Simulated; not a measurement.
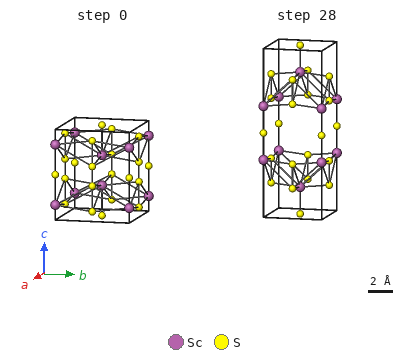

The structure of a crystal of Sc₂S₅ (built on the random type) (coarse preliminary run) before (left) and after (right) a relaxation, at one scale.

Style: ball-and-stick. Shown: the conventional cell (2 times the calculation's cell), slightly off an axis. Lengths and directions refer to the drawn axes.

Case: random cell with space group I4/mmm (No. 139).

All numbers below come from DFT PBE, scalar-relativistic, plane waves, PAW. Set-up: plane-wave cutoff 420 eV; k-point mesh 4 × 4 × 4; occupations gaussian; smearing width 0.1 eV; no spin polarisation; cell and atoms relaxed; force threshold 0.04 eV/Å; at most 70 steps.

**Summarise the run.**

The largest moves relative to the cell, 2.55 Å, are those of Sc atoms. Largest moves by element: Sc 2.55 Å, S 1.02 Å. Cell: a = b 6.560 → 5.154 Å (−21.4 %), c 7.865 → 14.671 Å (+86.5 %). Volume +15.2 %. Near-neighbour distances that change, for instance: Sc–Sc 2.622 → 9.994 Å, S–S 1.705 → 5.221 Å, S–Sc 3.727 → 2.591 Å, S–Sc 2.622 → 2.339 Å. Bonds break: S–S (1.70 → 5.22 Å). The space group stays I4/mmm (No. 139). After 25 accepted moves (28 points after the start) the energy has fallen by 1858 meV per atom. The largest force component goes from 9 to 0.012 eV/Å. Pressure: 13.40 GPa at the start and 0.07 GPa at the end. The SCF was repeated 3 times at an unchanged geometry on a basis and grid sized afresh for the cell, which shifted the energy by 19.5 meV per atom at most. Cost: 2.4 min on 1 thread of Arm Neoverse V1 (shared host), peak memory 0.54 GiB.
